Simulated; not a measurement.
# From HSE06 to G0W0: SnO2 (2H monolayer), part 2 of 2

Wanted: the fundamental gap of SnO2 (2H monolayer) with a many-body correction, and what it costs.

HSE06, then G0W0 on it, plane waves, PAW. Known limits of the many-body steps: not at the basis limit; coarse mesh for a sheet; no spin-orbit coupling.

So far. Step 2 (The starting point: HSE06): The gap is indirect, with the least direct gap 0.68 eV higher.

In doubt: masses and optical values from hybrid runs of this build are listed as unsure, which bears on the screening that GW takes from such a start.

### 3. The quasiparticle correction

G0W0 replaces the xc potential by the self-energy, built once from these orbitals. Only a window of levels is corrected, while the sums run over the empty bands that the input names. This step takes PAW set soft_1 files.

This step: G0W0 on HSE06, plane waves, PAW; PAW set soft_1.

input.yaml reads:

```yaml
crystal:
  lattice:
    - [3.0633657874, 0.0, 0.0]
    - [-1.5316828937, 2.652952593, 0.0]
    - [0.0, 0.0, 28.1]
  atoms:
    - { symbol: Sn, position: [0.3333333333, 0.6666666667, 0.5] }
    - { symbol: O, position: [0.6666666667, 0.3333333333, 0.5434533073] }
    - { symbol: O, position: [0.6666666667, 0.3333333333, 0.4565466927] }
  periodic: [true, true, false]
kpoints:
  mp_grid: { grid: [6, 6, 1] }
hamiltonian:
  xc: hse06
  pseudopotentials: { kind: paw, paw: { folder: soft_1 } }
scf:
  occupations: { method: fixed }
gw:
  n_empty_bands: 205
  ecut_chi: 54.0
  qp_bands: [v2, c2]
  qp_kpoints: band_edges
  screening: { model: contour_deformation }
```

Started as:

```
$ dft run input.yaml --threads 8 --pin off --max-ram 17510MiB --backend cpu --events-out ev --progress --plain --runs-dir out
```

Numbers of over 12 decimals in the logs are rounded to 6 here.

What it wrote:

```text
[...]
Crystal: 3 atoms, lattice volume = 228.368 Å³
Basis set: ecut = 420 eV, 4437 PW (Γ)
Bands: 17, of which v1, the nominal top of the filled ones, is band 13 counted from 1 (12 counted from 0)
Symmetry: 12 space group operations
[...]
k-points: 7 of 36 (time reversal used)
[...]
SCF iter   7: F=-7157.136431 eV  HF=-7157.136434 eV  |F-HF|=3.44e-6  |Δ(HF+E_count)|=   2.40e-5  Δρ=5.41e-5  dr2=6.82e-6  ethr=2.74e-7  ⟨swp⟩=3.6  Hψ=329  notcnv=0  defer=3
SCF 1 stopped early in 7 iterations: F = -7157.136431 eV  dr2 = 6.82e-6
[...]
Frozen-core exchange: fock
SCF iter   1: F=—  HF=-7160.486098 eV  |F-HF|=—  |Δ(HF+E_count)|=         —  Δρ=4.40e-3  dr2=5.19e-2  ethr=2.62e-7  ⟨swp⟩=15.4  Hψ=826  notcnv=1
[...]
SCF iter   5: F=-7160.482367 eV  HF=-7160.482370 eV  |F-HF|=2.88e-6  |Δ(HF+E_count)|=   1.58e-4  Δρ=7.37e-5  dr2=5.23e-6  ethr=9.86e-8  ⟨swp⟩=5.1  Hψ=444  notcnv=0  defer=2
SCF 2 stopped early in 5 iterations: F = -7160.482367 eV  dr2 = 5.23e-6
[...]
hybrid outer 1: dexx = +1.504e-2 eV, tail = 5.20e-5 eV
[...]
Frozen-core exchange: fock
SCF iter   1: F=—  HF=-7160.481998 eV  |F-HF|=—  |Δ(HF+E_count)|=         —  Δρ=3.14e-5  dr2=1.08e-6  ethr=1.00e-6  ⟨swp⟩=3.0  Hψ=284  notcnv=0
[...]
SCF iter   3: F=-7160.481999 eV  HF=-7160.481999 eV  |F-HF|=3.21e-9  |Δ(HF+E_count)|=   4.10e-8  Δρ=5.74e-6  dr2=2.85e-8  ethr=5.41e-10  ⟨swp⟩=3.7  Hψ=294  notcnv=0  defer=7
SCF 3 converged in 3 iterations: F = -7160.481999 eV  dr2 = 2.85e-8
[...]
NSCF: frozen V_eff on 7 k-points
Exchange-term sweep: 0 of 7 (spin, k) points
Exchange-term sweep: 1 of 7 (spin, k) points
Exchange-term sweep: 2 of 7 (spin, k) points
Exchange-term sweep: 3 of 7 (spin, k) points
Exchange-term sweep: 4 of 7 (spin, k) points
Exchange-term sweep: 5 of 7 (spin, k) points
Exchange-term sweep: 6 of 7 (spin, k) points
Exchange-term sweep: 7 of 7 (spin, k) points
G₀W₀ screening: q 1/7
[... further progress lines ...]
[...]
Free energy (F): -7160.481999 eV
Frozen-core exchange: fock
[...]
Internal energy: -7160.481999 eV  (E = F + TS)
E sigma→0 (E₀):  -7160.481999 eV
Fermi energy:    -9.758564 eV
[...]
--- Band table (eV; the first three rows and the last of 7) ---
  k-point 0: bands = [... 9 lower, -11.0137, -10.5197, -10.4374, -10.4374, -7.7305, -2.1719]
  k-point 1: bands = [... 9 lower, -11.4338, -11.4067, -10.4893, -10.3447, -6.3980, -0.9206]
  k-point 2: bands = [... 9 lower, -12.9642, -12.1418, -10.5897, -10.0052, -4.8705, -2.1897]
  k-point 6: bands = [... 9 lower, -13.1718, -13.0749, -11.7169, -9.7586, -3.2312, -2.9264]
  the weakly bound empty levels are not read free of the cell's end (exact_exchange)
  guard bands above this table: 2 of the run's 17 bands. The solve was not asked for them (output.publish_guard_bands: true or output.eigenvalues: true publishes all)
--- G₀W₀: contour deformation, 6 samples at zero and on the imaginary axis and 3 off it, 36 q-points, 205 empty bands' worth ---
  eigenvalues of the whole cell's RPA ε∞ on this k-mesh (on a slab, of 1 + 4πα/V) = 1.1098, 1.5942, 1.5942; static W/v taken at q = 0 is 0.746401
  gw.qp_kpoints: band_edges: 7 of 7 stored k-points solved, in 1 pass; an edge of the gap read off the rows below is read off those points alone
    ik  band        ε_KS         Σx   Σc(E_QP)       V_xc       Z   E_QP_lin       E_QP  E_QP is
     0    12    -10.4374   -25.7477     3.7805   -22.0222  0.7687   -10.3824   -10.3823  root
     0    13    -10.4374   -25.7477     3.7805   -22.0222  0.7687   -10.3824   -10.3823  root
     0    14     -7.7305   -13.3533    -1.9014   -16.5473  0.8195    -6.4179    -6.4380  root
     0    15     -2.1719    -7.6610    -3.2637   -11.8592  0.8555    -1.2274    -1.2374  root
     1    12    -10.4893   -25.7942     3.7876   -22.0461  0.7685   -10.4499   -10.4499  root
     1    13    -10.3447   -25.5605     4.2806   -21.1901  0.7571   -10.4346   -10.4344  root
     1    14     -6.3980   -14.2724    -2.0996   -17.8224  0.8118    -4.9168    -4.9475  root
     1    15     -0.9206    -7.8215    -3.1869   -12.0202  0.8381     0.0864     0.0912  root
     2    12    -10.5897   -25.8802     3.7978   -22.0933  0.7683   -10.5788   -10.5788  root
     2    13    -10.0052   -26.1075     4.2684   -21.7836  0.7597   -10.0607   -10.0607  root
     2    14     -4.8705   -13.5648    -2.7330   -17.7847  0.8108    -3.3448    -3.3837  root
     2    15     -2.1897   -10.3964    -3.5728   -15.2951  0.8221    -0.8280    -0.8638  root
     3    12    -10.6382   -25.9191     3.8007   -22.1164  0.7683   -10.6403   -10.6403  root
     3    13     -9.8281   -26.4025     4.2599   -22.1074  0.7609    -9.8633    -9.8633  root
     3    14     -4.0925   -11.3465    -3.2363   -15.9072  0.8293    -2.7400    -2.7681  root
     3    15     -3.5674   -12.8358    -3.0379   -17.3822  0.8087    -2.0160    -2.0589  root
     4    12    -10.7559   -25.6393     3.8207   -21.8084  0.7666   -10.7662   -10.7662  root
     4    13    -10.0827   -25.9948     4.2596   -21.6725  0.7594   -10.1455   -10.1454  root
     4    14     -5.0317   -14.3971    -2.5483   -18.4929  0.8046    -3.4406    -3.4842  root
     4    15     -1.0846   -10.5072    -3.8430   -15.7083  0.8139     0.3139     0.2736  root
     5    12    -11.1031   -25.4296     3.8245   -21.5387  0.7649   -11.1697   -11.1696  root
     5    13     -9.8345   -26.4011     4.2642   -22.1004  0.7608    -9.8710    -9.8710  root
     5    14     -3.8746   -13.4434    -2.9726   -17.9519  0.8072    -2.2936    -2.3387  root
     5    15     -2.7549   -12.0510    -3.3679   -16.8853  0.8152    -1.2460    -1.2883  root
     6    12    -11.7169   -24.9690     3.8678   -20.9490  0.7596   -11.8696   -11.8691  root
     6    13     -9.7586   -26.5307     4.2685   -22.2345  0.7612    -9.7862    -9.7862  root
     6    14     -3.2312   -11.3859    -3.1841   -15.9415  0.8115    -1.8257    -1.8597  root
     6    15     -2.9264   -14.7252    -3.2272   -19.6932  0.8046    -1.1185    -1.1856  root
```

It took 66 s on 8 threads of Arm Neoverse V2, shared host; peak memory 2.4 GiB; 7.8 min of CPU time.

This step gave:

| Property | Result |
| --- | --- |
| bands summed | 218 |
| plane waves in the screening matrix | 195 |
| q-points in the mesh | 36 |
| G0W0 gap on the mesh | 3.348 eV |
| k of the valence top | 0.3333, 0.3333, 0 |
| k of the conduction bottom | 0, 0, 0 |
| starting gap on the mesh | 2.028 eV |
| Z at the valence top | 0.7612 |
| Z at the conduction bottom | 0.8195 |
| least direct G0W0 gap on the computed points | 3.944 eV |

The gap on the mesh goes from 2.03 eV to 3.35 eV, a correction of +1.32 eV. Between the two edge states, bare exchange in place of the xc potential would open the gap by 7.49 eV, and correlation takes back 6.17 eV.

Limits: finite bands, cutoff and mesh; coarse mesh for a sheet; no spin-orbit coupling. v1 is the top filled band, c1 the lowest empty one. Levels before and after the correction, in eV, zero at the valence-band top of each column:

|  | conduction bottom | valence top |
| --- | --- | --- |
| HSE06 | 2.03 | 0.00 |
| G0W0 | 3.35 | 0.00 |

|  | level | occupation | energy (eV) |
| --- | --- | --- | --- |
| HSE06 | Γ v2-v1 | 2 | -0.679 |
| HSE06 | Γ c1 | 0 | 2.028 |
| HSE06 | Γ c2 | 0 | 7.587 |
| HSE06 | (0.333 0.333 0) v2 | 2 | -1.958 |
| HSE06 | (0.333 0.333 0) v1 | 2 | 0.000 |
| HSE06 | (0.333 0.333 0) c1 | 0 | 6.527 |
| HSE06 | (0.333 0.333 0) c2 | 0 | 6.832 |
| G0W0 | Γ v2-v1 | 2 | -0.596 |
| G0W0 | Γ c1 | 0 | 3.348 |
| G0W0 | Γ c2 | 0 | 8.549 |
| G0W0 | (0.333 0.333 0) v2 | 2 | -2.083 |
| G0W0 | (0.333 0.333 0) v1 | 2 | 0.000 |
| G0W0 | (0.333 0.333 0) c1 | 0 | 7.927 |
| G0W0 | (0.333 0.333 0) c2 | 0 | 8.601 |

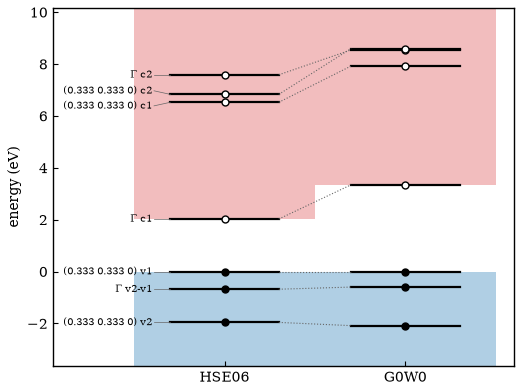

Levels before and after the correction. Shaded: valence and conduction bands. Filled marks are occupied levels, open marks empty ones.

The parts of the quasiparticle energy at the two band edges (eV; QP = start + Σx + Σc − Vxc):

| run | edge | start | Σx | Σc | Vxc | Z | QP |
| --- | --- | --- | --- | --- | --- | --- | --- |
| G0W0 | valence top | -9.76 | -26.53 | 4.27 | -22.23 | 0.76 | -9.79 |
| G0W0 | conduction bottom | -7.73 | -13.35 | -1.90 | -16.55 | 0.82 | -6.44 |

For a hybrid start, Vxc holds its share of exact exchange.

### 4. Results

| Property | Result |
| --- | --- |
| HSE06 gap | 2.03 eV, indirect |
| G0W0 gap on the mesh | 3.35 eV, from k = (0.333, 0.333, 0.000) to k = Γ |
| GW settings | 6×6×1 mesh, 205 empty bands, screening to 54 eV, PAW set soft_1 files |
| known limits | not at the basis limit; coarse mesh for a sheet; no spin-orbit coupling |

In words: G0W0 changes the gap by +1.32 eV, from 2.03 eV to 3.35 eV on the mesh: the valence edge shifts by −0.03 eV and the conduction edge by +1.29 eV on the run's own scale; in a sheet such absolute shifts are far from their band limit. Z is 0.76 and 0.82 at the edges, as usual for well-defined quasiparticles. The GW step took 66 s, about 5.1 times the 13 s of the HSE06 step. Bands and cutoff are finite, so the gap is not at the basis limit. The miss can reach some tenths of an eV and take either sign; the mesh is an error of its own. The mesh in the plane is coarse for a sheet; gap and any exciton binding can still move on denser ones. The many-body steps are scalar-relativistic: spin-orbit coupling is not in them.

[Paths, hosts, dates, memory and timing lines, banners, echoed tables and standing remarks are left out of the program output.]

[Logs are printed without paths, hosts, clocks, repeated set-up lines and the standing remarks that a program may print on its own settings, such as how far it seeks lower states.]

[Runs of the session that timed out or met a known fault of the program may be left out.]

[Cells called generated may have been cut or substituted from an entry of the Crystallography Open Database or the Materials Project.]

[Hosts, paths, dates, database ids (printed as entryN), source tags and the programs' standing remarks are cut or masked in the printed files.]
